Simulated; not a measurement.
# RaTe (NiAs type): a single-point run

Aim: a sound single-point run of RaTe (NiAs type). The structure is shown as the input types it.

Method: DFT PBEsol, scalar-relativistic, plane waves, PAW.

## 1. The structure to begin with

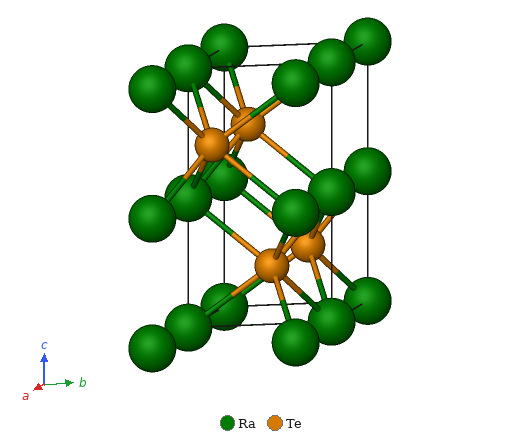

The starting structure, seen slightly off an axis (radium dark green, tellurium orange). 2×1×1 cells are drawn. Atoms on the faces are drawn again on the opposite ones.

Coordinates:

```cif
data_structure
_symmetry_space_group_name_H-M 'P6_3/mmc'
_symmetry_Int_Tables_number 194
_cell_length_a 4.9424
_cell_length_b 4.9424
_cell_length_c 8.6858
_cell_angle_alpha 90.000
_cell_angle_beta 90.000
_cell_angle_gamma 120.000
_cell_volume 183.74
loop_
_atom_site_label
_atom_site_type_symbol
_atom_site_symmetry_multiplicity
_atom_site_Wyckoff_symbol
_atom_site_fract_x
_atom_site_fract_y
_atom_site_fract_z
_atom_site_occupancy
Ra1 Ra 2 a 0.00000 0.00000 0.00000 1
Te1 Te 2 c 0.33333 0.66667 0.25000 1
```

## 2. Running it

Input file input.yaml:

```yaml
crystal:
  lattice:
    - [4.942384006881, 2.886735942199e-11, 0.0]
    - [-2.471192003465, 4.280230105202, 0.0]
    - [0.0, 0.0, 8.6858000714]
  atoms:
    - { symbol: Ra, position: [0.0, 0.0, 0.0] }
    - { symbol: Ra, position: [0.0, 0.0, 0.5] }
    - { symbol: Te, position: [0.3333333333333, 0.6666666666667, 0.25] }
    - { symbol: Te, position: [0.6666666666667, 0.3333333333333, 0.75] }
basis:
  ecutwfc: 600
  ecutrho_ratio: 5
kpoints:
  mp_grid: { grid: [6, 6, 4], kspacing: 0.3 }
hamiltonian:
  xc: pbesol
scf:
  occupations: { method: gaussian, width: 0.05 }
  max_iter: 100
output:
  forces: true
  stress: true
```

Launch:

```console
$ dft run input.yaml --threads 4 --pin off --max-ram 4096MiB --backend cpu --events-out ev --progress --plain --runs-dir out
```

Q: Will this input give a usable result? If not, why, and what should change?

Nothing was computed: the input was turned down at the start. It says: «invalid value for `kpoints.mp_grid.kspacing`: mutually exclusive with `grid` — set one or the other»

In the input, kpoints.mp_grid.kspacing is 0.3. The k-point mesh is ill-defined.

Remedy: delete kpoints.mp_grid.kspacing.

The run behind this (4 atoms in its input) lasted 0.14 s of wall time on 4 threads (processor not recorded). The program was a development build.
